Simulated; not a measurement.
# NaH/CaO: short-period superlattices, part 2 of 4

How do the layer thicknesses change the gap of NaH/CaO? The crystals are NaH rock salt(001) and CaO rock salt(001), on a common net of side 3.422 Å (+0.0 % and +0.2 % against typed lattice constants near PBE's). Layer spacings come from each crystal relaxed along the normal on that net, and the joins take the mean spacing. The stacks are then relaxed. The first steps treat the bulk crystals alone. LDA has lattice constants of its own, so the true strain differs.

LDA DFT, plane waves, PAW files (the session's first sound run).

So far, gap on path (eV): step 3 (band edges, strain -0.0001, crystal NaH rock salt(001)) 3.44.

### Step 4. Relaxing along the normal, strain 0.002, crystal CaO rock salt(001)

System of this step: CaO. It takes space group I4/mmm (No. 139, tetragonal). Conventional cell: a = 3.422 Å, b = 3.422 Å, c = 4.823 Å, α = 90.00°, β = 90.00°, γ = 90.00°. Nearest to O lie 6 Ca at 2.41 to 2.42 Å. Nearest to Ca lie 6 O at 2.41 to 2.42 Å. Farther neighbours and most contacts between anions are not listed.

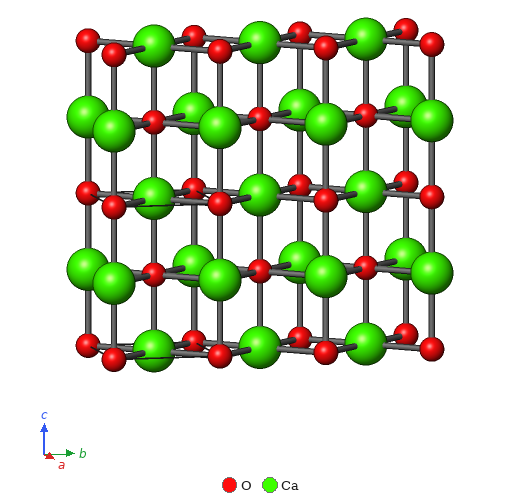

The cell of this step (oxygen red, calcium green). 1×3×2 cells are drawn. Some periodic images of atoms are drawn too.

The crystal is held to the common net and relaxed along the normal.

Input file input.yaml:

```yaml
crystal:
  lattice:
    - [3.422, 0.0, 0.0]
    - [0.0, 3.422, 0.0]
    - [0.0, 0.0, 4.8233928327]
  atoms:
    - { symbol: O, position: [0.0, 0.0, 0.0] }
    - { symbol: Ca, position: [0.5, 0.5, 0.0] }
    - { symbol: O, position: [0.5, 0.5, 0.5] }
    - { symbol: Ca, position: [0.0, 0.0, 0.5] }
kpoints:
  mp_grid: { grid: [8, 8, 6] }
scf:
  occupations: { method: fixed }
  max_iter: 120
hamiltonian:
  xc: lda
output: {}
relax:
  f_tol: 0.01
  max_steps: 40
  cell: { fix: [a, b, angles] }
```

Launch:

```console
> dft run input.yaml --threads 4 --pin off --max-ram 10240MiB --backend cpu --events-out ev --progress --plain --runs-dir out
```

Numbers of over 12 decimals in the logs are rounded to 6 here.

The log of the run:

```text
[...]
Crystal: 4 atoms, lattice volume = 56.482 Å³
Basis set: ecut = 420 eV, 1093 PW (Γ)
Bands: 20, of which v1, the nominal top of the filled ones, is band 16 counted from 1 (15 counted from 0)
Symmetry: 32 space group operations
[...]
k-points: 60 of 384
[...]
SCF iter   1: F=—  HF=-4663.193035 eV  |F-HF|=—  |Δ(HF+E_count)|=         —  Δρ=1.63e-2  dr2=1.47e-1  ethr=1.77e-3  ⟨swp⟩=4.0  Hψ=5290  notcnv=0  defer=85
[...]
SCF iter   6: F=-4663.154987 eV  HF=-4663.154987 eV  |F-HF|=2.35e-8  |Δ(HF+E_count)|=   7.85e-7  Δρ=9.11e-6  dr2=3.43e-8  ethr=3.13e-10  ⟨swp⟩=3.0  Hψ=4755  notcnv=0
SCF 1 converged in 6 iterations: F = -4663.154987 eV  dr2 = 3.43e-8
[...]
relax step   1: F+E_penalty+E_count = -4663.15498698 eV  Δ(F+E_penalty+E_count) = +0.000e0 eV  max|allowed force component| = 4.181e-29 eV/Å  Δτ_max = 0.0000 Å  P = -8.594 GPa  Ω = 56.482 Å³  fix = [a, b, alpha, beta, gamma]  reactions: a -8.730, b -8.730 GPa  (6 SCF iters, dr2 threshold 1.00e-7 eV, accepted)
Crystal: 4 atoms, lattice volume = 54.676 Å³
Basis set: ecut = 420 eV, 1067 PW (Γ)
[...]
SCF iter   1: F=—  HF=-4663.219501 eV  |F-HF|=—  |Δ(HF+E_count)|=         —  Δρ=3.85e-3  dr2=5.92e-3  ethr=1.70e-5  ⟨swp⟩=2.4  Hψ=6734  notcnv=0  defer=56
automatic band count: iteration 1 solves 19 bands in place of 20: the levels show a gap, and the empty bands left out lie too high to hold charge; the band table lists the bands solved (type scf.n_extra_bands for more)
[...]
SCF iter   2: F=—  HF=-4663.217292 eV  |F-HF|=—  |Δ(HF+E_count)|=   2.21e-3  Δρ=1.57e-3  dr2=9.83e-4  ethr=1.70e-5  ⟨swp⟩=3.0  Hψ=2164  notcnv=0  defer=59
[...]
SCF iter   6: F=-4663.216939 eV  HF=-4663.216939 eV  |F-HF|=1.63e-9  |Δ(HF+E_count)|=   8.63e-8  Δρ=2.95e-6  dr2=2.56e-9  ethr=1.09e-9  ⟨swp⟩=2.3  Hψ=3566  notcnv=0
SCF 2 converged in 6 iterations: F = -4663.216939 eV  dr2 = 2.56e-9
relax step   2: F+E_penalty+E_count = -4663.21693914 eV  Δ(F+E_penalty+E_count) = -6.195e-2 eV  max|allowed force component| = 6.212e-30 eV/Å  Δτ_max = 0.0000 Å  P = -4.958 GPa  Ω = 54.676 Å³  energy of the carried Pulay correction = +6.732e-3 eV  fix = [a, b, alpha, beta, gamma]  reactions: a -6.948, b -6.948 GPa  (6 SCF iters, dr2 threshold 4.00e-7 eV, accepted)
Crystal: 4 atoms, lattice volume = 54.436 Å³
[...]
SCF iter   4: F=-4663.218410 eV  HF=-4663.218410 eV  |F-HF|=3.73e-8  |Δ(HF+E_count)|=   7.16e-6  Δρ=2.79e-5  dr2=1.70e-7  ethr=1.25e-9  ⟨swp⟩=3.2  Hψ=4799  notcnv=0
SCF 3 converged in 4 iterations: F = -4663.218410 eV  dr2 = 1.70e-7
relax step   3: F+E_penalty+E_count = -4663.21840977 eV  Δ(F+E_penalty+E_count) = -1.471e-3 eV  max|allowed force component| = 5.177e-30 eV/Å  Δτ_max = 0.0000 Å  P = -4.381 GPa  Ω = 54.436 Å³  energy of the carried Pulay correction = +7.645e-3 eV  fix = [a, b, alpha, beta, gamma]  reactions: a -6.693, b -6.693 GPa  (4 SCF iters, dr2 threshold 4.00e-7 eV, accepted)
[...]
relax step   4: F+E_penalty+E_count = -4663.21826837 eV  Δ(F+E_penalty+E_count) = +1.414e-4 eV  max|allowed force component| = 4.092e-30 eV/Å  Δτ_max = 0.0000 Å  P = -4.495 GPa  Ω = 54.482 Å³  energy of the carried Pulay correction = +7.468e-3 eV  fix = [a, b, alpha, beta, gamma]  reactions: a -6.743, b -6.743 GPa  (4 SCF iters, dr2 threshold 1.49e-7 eV, accepted)
[...]
relax step   5: F+E_penalty+E_count = -4663.21285937 eV  Δ(F+E_penalty+E_count) = +5.409e-3 eV  max|allowed force component| = 7.050e-30 eV/Å  Δτ_max = 0.0000 Å  P = -4.666 GPa  Ω = 54.482 Å³  fix = [a, b, alpha, beta, gamma]  reactions: a -6.852, b -6.852 GPa  stress off target by 2.92e-1 GPa on what of the cell is left free  SCF on the basis re-selected at this cell (its energy is not comparable with the rows above)  (6 SCF iters)
[...]
relax step   6: F+E_penalty+E_count = -4663.21312370 eV  Δ(F+E_penalty+E_count) = -2.643e-4 eV  max|allowed force component| = 2.219e-29 eV/Å  Δτ_max = 0.0000 Å  P = -4.528 GPa  Ω = 54.426 Å³  energy of the carried Pulay correction = +2.135e-4 eV  fix = [a, b, alpha, beta, gamma]  reactions: a -6.794, b -6.794 GPa  (4 SCF iters, dr2 threshold 2.13e-7 eV, accepted)
[...]
SCF iter   1: F=—  HF=-4663.212910 eV  |F-HF|=—  |Δ(HF+E_count)|=         —  Δρ=1.24e-5  dr2=2.41e-8  ethr=1.10e-6  ⟨swp⟩=2.5  Hψ=8133  notcnv=0  defer=114
eigensolver tolerance schedule: the retry pair's looser diagonalisation over-reported the residual by 14634.04 of it (diagonalisation noise at an unbounded share of the residual, at the tolerance the schedule requests for it); recorded, not acted on — ethr = c·dr2/N_el stays at c = 1.0e-1
[...]
SCF iter   2: F=—  HF=-4663.212910 eV  |F-HF|=—  |Δ(HF+E_count)|=   4.70e-8  Δρ=6.90e-6  dr2=1.96e-8  ethr=7.55e-11  ⟨swp⟩=2.9  Hψ=2406  notcnv=0  defer=71
[...]
SCF iter   5: F=-4663.212910 eV  HF=-4663.212910 eV  |F-HF|=1.82e-12  |Δ(HF+E_count)|=  3.82e-11  Δρ=1.68e-7  dr2=3.75e-12  ethr=1.00e-12  ⟨swp⟩=4.0  Hψ=3685  notcnv=0
SCF 7 converged in 5 iterations: F = -4663.212910 eV  dr2 = 3.75e-12
relax step   7: F+E_penalty+E_count = -4663.21291029 eV  Δ(F+E_penalty+E_count) = +2.134e-4 eV  max|allowed force component| = 1.381e-29 eV/Å  Δτ_max = 0.0000 Å  P = -4.532 GPa  Ω = 54.426 Å³  fix = [a, b, alpha, beta, gamma]  reactions: a -6.796, b -6.796 GPa  stress off target by 5.76e-3 GPa on what of the cell is left free  SCF on the basis re-selected at this cell (its energy is not comparable with the rows above)  (5 SCF iters)
[...]
SCF converged after 5 iterations
Free energy (F): -4663.212910 eV
[...]
Internal energy: -4663.212910 eV  (E = F + TS)
E sigma→0 (E₀):  -4663.212910 eV
Fermi energy:    7.585284 eV
[...]
--- Stress (GPa, compression-positive) ---
       -6.795537       0.000000       0.000000
        0.000000      -6.795537       0.000000
        0.000000       0.000000      -0.005757
  P = ⅓ Tr σ = -4.5323 GPa (-45.323 kbar)
--- Relaxed structure (5 steps of the walk, 5 accepted, 2 SCFs on fresh bases) ---
[...]
cell:  # Å, volume = 54.4263 Å³
    - [3.422, 0, 0.0]
    - [0, 3.422, 0.0]
    - [0.0, 0.0, 4.647814]
  atoms:
    - { symbol: O, position: [0, 0, 0.0] }
    - { symbol: Ca, position: [0.500000, 0.500000, 0.0] }
    - { symbol: O, position: [0.500000, 0.500000, 0.500000] }
    - { symbol: Ca, position: [0, 0, 0.500000] }
```

It took 5 s on 4 threads of Arm Neoverse V1, shared host; peak memory 0.35 GiB; 18 s of CPU time.

Relaxation path:

```
step  energy less that of the first step (eV)  largest force component (eV/Å)  pressure (GPa)  volume (Å³)
   1                                   0.0000                          0.0000           -8.59        56.48
   2                                  -0.0620                          0.0000           -4.96        54.68
   3                                  -0.0634                          0.0000           -4.38        54.44
   4                                  -0.0633                          0.0000           -4.49        54.48
  5*                                  -0.0579                          0.0000           -4.67        54.48
   6                                  -0.0581                          0.0000           -4.53        54.43
  7*                                  -0.0579                          0.0000           -4.53        54.43
```

Relaxation steps marked * repeat the geometry before them on a plane-wave basis chosen anew for their cell, so energy and pressure can jump there.

Forces are held to the 32 operations that the run works with; a distortion that breaks them can't arise in this run.

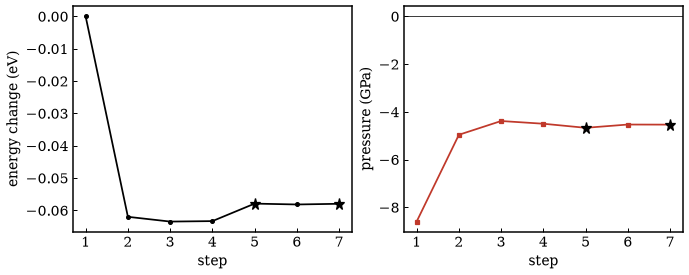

Energy and pressure along the relaxation. Stars mark steps on a basis chosen anew.

```
conventional cell, symmetrised  before  after  change
                         a (Å)   3.422  3.422  +0.0 %
                         b (Å)   3.422  3.422  +0.0 %
                         c (Å)   4.823  4.648  -3.6 %
              volume (Å³/atom)   14.12  13.61  -3.6 %
```

The relaxed structure:

```xyz
4
Lattice="3.4220 0.0000 0.0000 0.0000 3.4220 0.0000 0.0000 0.0000 4.6478" Properties=species:S:1:pos:R:3 pbc="T T T"
O     0.0000    0.0000    0.0000
Ca    1.7110    1.7110    0.0000
O     1.7110    1.7110    2.3239
Ca    0.0000    0.0000    2.3239
```

This step gave:

```yaml
free_energy: -4663.2129 eV
fermi_energy: 7.585 eV
pressure: -4.532 GPa
```

### Step 5. Band edges, strain 0.002, crystal CaO rock salt(001)

The band edges of the next crystal.

Changes to input.yaml since step 4:

```diff
@@ -4,3 +4,3 @@
     - [0.0, 3.422, 0.0]
-    - [0.0, 0.0, 4.8233928327]
+    - [0.0, 0.0, 4.6478136147]
   atoms:
@@ -12,2 +12,3 @@
   mp_grid: { grid: [8, 8, 6] }
+  band_path: { path: [VBM, CBM], npoints: 24 }
 scf:
@@ -17,6 +18,7 @@
   xc: lda
-output: {}
-relax:
-  f_tol: 0.01
-  max_steps: 40
-  cell: { fix: [a, b, angles] }
+output:
+  eigenvalues: true
+checkpoint:
+  write: CaO.run
+  compress: false
+  write_wavefunctions: false
```

The log of the run:

```text
[...]
Crystal: 4 atoms, lattice volume = 54.426 Å³
Basis set: ecut = 420 eV, 1067 PW (Γ)
Bands: 20, of which v1, the nominal top of the filled ones, is band 16 counted from 1 (15 counted from 0)
Symmetry: 32 space group operations
[...]
k-points: 60 of 384
[...]
SCF iter   1: F=—  HF=-4663.251404 eV  |F-HF|=—  |Δ(HF+E_count)|=         —  Δρ=1.68e-2  dr2=1.48e-1  ethr=1.77e-3  ⟨swp⟩=4.0  Hψ=5353  notcnv=0  defer=85
[...]
SCF iter   6: F=-4663.212910 eV  HF=-4663.212910 eV  |F-HF|=1.11e-8  |Δ(HF+E_count)|=   5.75e-7  Δρ=7.61e-6  dr2=2.02e-8  ethr=3.13e-10  ⟨swp⟩=4.5  Hψ=5491  notcnv=0
SCF 1 converged in 6 iterations: F = -4663.212910 eV  dr2 = 2.02e-8
[...]
SCF converged after 6 iterations
Free energy (F): -4663.212910 eV
[...]
Internal energy: -4663.212910 eV  (E = F + TS)
E sigma→0 (E₀):  -4663.212910 eV
Fermi energy:    7.585192 eV
[...]
--- Band table (eV; the first three rows and the last of 60) ---
  k-point 0: bands = [... 12 lower, 7.0614, 7.4692, 7.4692, 7.5852, 10.8977, 12.1739, 13.5974, 13.5974]
  k-point 1: bands = [... 12 lower, 7.0547, 7.0940, 7.3941, 7.3941, 11.0396, 12.4955, 13.5775, 13.9055]
  k-point 2: bands = [... 12 lower, 7.0556, 7.0556, 7.2378, 7.2378, 11.4535, 12.8728, 13.1399, 14.7008]
  k-point 59: bands = [... 12 lower, 6.3439, 6.3439, 6.3439, 6.3439, 13.9857, 13.9857, 13.9857, 13.9857]
```

Wall time 1.9 s (4 threads); peak memory 0.33 GiB.

This step gave:

* gap on the k-mesh: 3.313 eV
* gap on path: 3.313 eV, by band count; negative where bands overlap
* edge places on path: 0, 0 1/A along the path

Levels at VBM (eV): -1.21, -0.52, -0.52, -0.12, -0.12, 0.00, 3.31, 4.59, 6.01, 6.01.

The searched edges give 3.31 eV, as on the mesh.

### Step 6. Relaxing the interfaces, stack NaH 2 / CaO 4, atomic layers of each crystal 2×4

System of this step: NaH (2) / CaO (4). The cell holds 12 atoms: 2 H, 2 Na, 4 O and 4 Ca. Its edges and angles: a = 3.422 Å, b = 3.422 Å, c = 13.916 Å, α = 90.0°, β = 90.0°, γ = 90.0°. Regions: 0: NaH, 4 atoms (2 H and 2 Na); 1: CaO, 8 atoms (4 O and 4 Ca). The structure's axis is c.

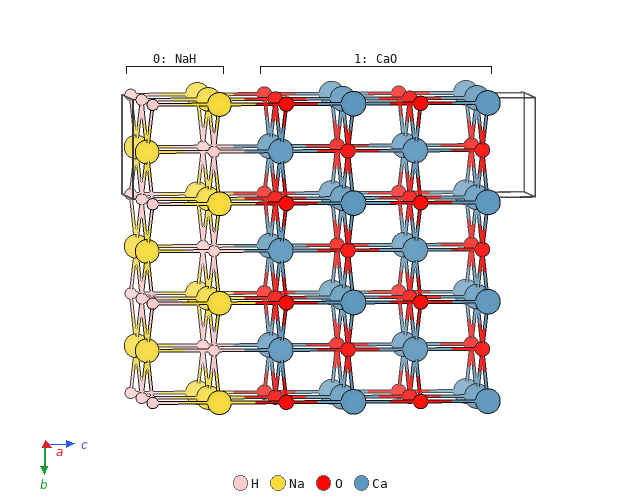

The cell of this step (hydrogen pink, sodium yellow, oxygen red, calcium blue). 2×3×1 cells are drawn. Some periodic images of atoms are drawn too.

The stack is relaxed at a fixed cell, since the spacings at the joins were only estimated. The total length stays as laid.

Input file input.yaml:

```yaml
crystal:
  lattice:
    - [3.422, 0.0, 0.0]
    - [0.0, 3.422, 0.0]
    - [0.0, 0.0, 13.9155475695]
  atoms:
    - { symbol: H, position: [0.0, 0.0, 0.0] }
    - { symbol: Na, position: [0.5, 0.5, 0.0] }
    - { symbol: H, position: [0.5, 0.5, 0.1659985106] }
    - { symbol: Na, position: [0.0, 0.0, 0.1659985106] }
    - { symbol: O, position: [0.0, 0.0, 0.3324981382] }
    - { symbol: Ca, position: [0.5, 0.5, 0.3324981382] }
    - { symbol: O, position: [0.5, 0.5, 0.4994988829] }
    - { symbol: Ca, position: [0.0, 0.0, 0.4994988829] }
    - { symbol: O, position: [0.0, 0.0, 0.6664996276] }
    - { symbol: Ca, position: [0.5, 0.5, 0.6664996276] }
    - { symbol: O, position: [0.5, 0.5, 0.8335003724] }
    - { symbol: Ca, position: [0.0, 0.0, 0.8335003724] }
kpoints:
  mp_grid: { grid: [8, 8, 2] }
scf:
  occupations: { method: fixed }
  max_iter: 120
hamiltonian:
  xc: lda
output:
  eigenvalues: false
  forces: true
relax:
  f_tol: 0.02
  max_steps: 40
```

The log of the run:

```text
settings of this run that can trade accuracy for cost: output.eigenvalues: false. Do not mix this run's numbers with those of runs without the same settings; the input reference describes each key
[...]
Crystal: 12 atoms, lattice volume = 162.952 Å³
Basis set: ecut = 420 eV, 3195 PW (Γ)
Bands: 54, of which v1, the nominal top of the filled ones, is band 42 counted from 1 (41 counted from 0)
Symmetry: 16 space group operations
[...]
k-points: 30 of 128
[...]
SCF iter   1: F=—  HF=-12291.573254 eV  |F-HF|=—  |Δ(HF+E_count)|=         —  Δρ=1.52e-2  dr2=4.13e-1  ethr=1.77e-3  ⟨swp⟩=5.3  Hψ=6142  notcnv=0  defer=271
[...]
SCF iter   7: F=-12291.450200 eV  HF=-12291.450200 eV  |F-HF|=6.91e-9  |Δ(HF+E_count)|=   1.79e-6  Δρ=2.55e-5  dr2=8.92e-7  ethr=1.19e-8  ⟨swp⟩=3.9  Hψ=4278  notcnv=0
SCF 1 converged in 7 iterations: F = -12291.450200 eV  dr2 = 8.92e-7
[...]
relax step   1: F+E_penalty+E_count = -12291.45020021 eV  Δ(F+E_penalty+E_count) = +0.000e0 eV  max|allowed force component| = 1.859e-1 eV/Å  Δτ_max = 0.0000 Å  (7 SCF iters, dr2 threshold 1.00e-5 eV, accepted)
[...]
SCF iter   6: F=-12291.434943 eV  HF=-12291.434944 eV  |F-HF|=1.22e-6  |Δ(HF+E_count)|=   7.51e-8  Δρ=3.27e-5  dr2=1.60e-6  ethr=2.57e-9  ⟨swp⟩=4.0  Hψ=4487  notcnv=0
SCF 2 converged in 6 iterations: F = -12291.434943 eV  dr2 = 1.60e-6
relax step   2: F+E_penalty+E_count = -12291.43494326 eV  Δ(F+E_penalty+E_count) = +1.526e-2 eV  max|allowed force component| = 2.880e-1 eV/Å  Δτ_max = 0.1001 Å  (6 SCF iters, dr2 threshold 2.16e-6 eV, rejected (line search))
SCF iter   1: F=—  HF=-12291.467094 eV  |F-HF|=—  |Δ(HF+E_count)|=         —  Δρ=3.01e-3  dr2=2.28e-2  ethr=2.84e-4  ⟨swp⟩=3.4  Hψ=2527  notcnv=0  defer=118
[...]
SCF iter   7: F=-12291.459654 eV  HF=-12291.459654 eV  |F-HF|=3.09e-8  |Δ(HF+E_count)|=   6.49e-8  Δρ=5.98e-6  dr2=5.75e-8  ethr=1.19e-10  ⟨swp⟩=3.0  Hψ=5168  notcnv=0
SCF 3 converged in 7 iterations: F = -12291.459654 eV  dr2 = 5.75e-8
relax step   3: F+E_penalty+E_count = -12291.45965396 eV  Δ(F+E_penalty+E_count) = -9.454e-3 eV  max|allowed force component| = 9.468e-2 eV/Å  Δτ_max = 0.0262 Å  (7 SCF iters, accepted)
[...]
relax step   4: F+E_penalty+E_count = -12291.45991873 eV  Δ(F+E_penalty+E_count) = -2.648e-4 eV  max|allowed force component| = 7.672e-2 eV/Å  Δτ_max = 0.0169 Å  (5 SCF iters, dr2 threshold 5.60e-7 eV, accepted)
[...]
relax step   5: F+E_penalty+E_count = -12291.46098667 eV  Δ(F+E_penalty+E_count) = -1.068e-3 eV  max|allowed force component| = 3.673e-3 eV/Å  Δτ_max = 0.0053 Å  (5 SCF iters, dr2 threshold 1.53e-6 eV, accepted)
[...]
SCF iter   2: F=-12291.460987 eV  HF=-12291.460987 eV  |F-HF|=2.06e-8  |Δ(HF+E_count)|=   2.23e-8  Δρ=5.59e-6  dr2=6.39e-8  ethr=1.19e-10  ⟨swp⟩=2.1  Hψ=4481  notcnv=0
SCF 6 converged in 2 iterations: F = -12291.460987 eV  dr2 = 6.39e-8
relax step   6: F+E_penalty+E_count = -12291.46098669 eV  Δ(F+E_penalty+E_count) = -2.278e-8 eV  max|allowed force component| = 3.650e-3 eV/Å  Δτ_max = 0.0000 Å  (2 SCF iters, accepted)
SCF converged after 2 iterations
Free energy (F): -12291.460987 eV
[...]
Internal energy: -12291.460987 eV  (E = F + TS)
E sigma→0 (E₀):  -12291.460987 eV
Fermi energy:    5.373407 eV
[...]
--- Forces (eV/Å), atoms counted from 1 ---
  atom   1  H      0.00000000     0.00000000     0.00069841
  atom   2  Na    -0.00000000     0.00000000    -0.00312864
  atom   3  H      0.00000000     0.00000000    -0.00069841
  atom   4  Na    -0.00000000     0.00000000     0.00312864
  atom   5  O      0.00000000     0.00000000    -0.00066930
  atom   6  Ca     0.00000000     0.00000000    -0.00274820
  atom   7  O      0.00000000     0.00000000    -0.00229175
  atom   8  Ca    -0.00000000    -0.00000000     0.00364955
  atom   9  O      0.00000000     0.00000000     0.00229175
  atom  10  Ca     0.00000000     0.00000000    -0.00364955
  atom  11  O      0.00000000     0.00000000     0.00066930
  atom  12  Ca     0.00000000     0.00000000     0.00274820
  max |Σ_I F_I| component: 2.33e-25 eV/Å
--- Relaxed structure (6 steps of the walk, 5 accepted, 0 SCFs on fresh bases) ---
  F+E_penalty+E_count = -12291.46098669 eV   max|allowed force component| = 3.650e-3 eV/Å
  atoms:
    - { symbol: H, position: [0, 0, 0.00176149] }
    - { symbol: Na, position: [0.5, 0.5, -0.000678761] }
    - { symbol: H, position: [0.5, 0.5, 0.164237] }
    - { symbol: Na, position: [0, 0, 0.166677] }
    - { symbol: O, position: [0, 0, 0.334380] }
    - { symbol: Ca, position: [0.5, 0.5, 0.334188] }
    - { symbol: O, position: [0.5, 0.5, 0.499121] }
    - { symbol: Ca, position: [0, 0, 0.499455] }
    - { symbol: O, position: [0, 0, 0.666877] }
    - { symbol: Ca, position: [0.5, 0.5, 0.666543] }
    - { symbol: O, position: [0.5, 0.5, 0.831619] }
    - { symbol: Ca, position: [0, 0, 0.831811] }
[...]
```

It took 13 s on 4 threads; peak memory 0.58 GiB; 52 s of CPU time.

Relaxation path:

```
step  energy less that of the first step (eV)  largest force component (eV/Å)
   1                                   0.0000                          0.1859
   2                                   0.0153                          0.2880
   3                                  -0.0095                          0.0947
   4                                  -0.0097                          0.0767
   5                                  -0.0108                          0.0037
   6                                  -0.0108                          0.0037
```

Relaxation step 2 was tried and not accepted.

The run keeps the 16 symmetry operations that it works with, so distortions that break them were not tested.

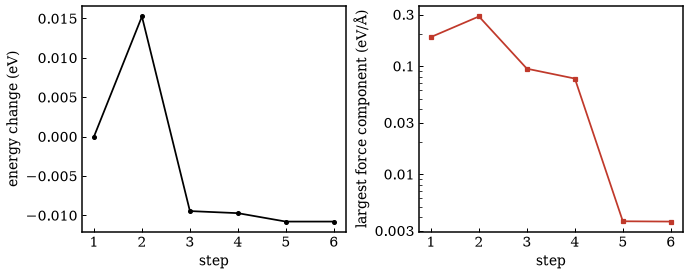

Energy and largest force along the relaxation.

The atoms that moved most (Å):

```
atom     dx     dy      dz  length
 O11  0.000  0.000  -0.026   0.026
  O5  0.000  0.000   0.026   0.026
  H3  0.000  0.000  -0.025   0.025
  H1  0.000  0.000   0.025   0.025
Ca12  0.000  0.000  -0.024   0.024
 Ca6  0.000  0.000   0.024   0.024
 Na2  0.000  0.000  -0.009   0.009
 Na4  0.000  0.000   0.009   0.009
```

Numbers from this step:

| Property | Result |
| --- | --- |
| free energy | -12291.4610 eV |
| Fermi energy | 5.373 eV |

The largest force component on a free atom ends at 0.0036 eV/Å.

[end of part 2 of 4]

[Logs are printed without paths, hosts, clocks, repeated set-up lines and the standing remarks that a program may print on its own settings, such as how far it seeks lower states.]

[Hosts, paths, dates, database ids (printed as entryN), source tags and the programs' standing remarks are cut or masked in the printed files.]
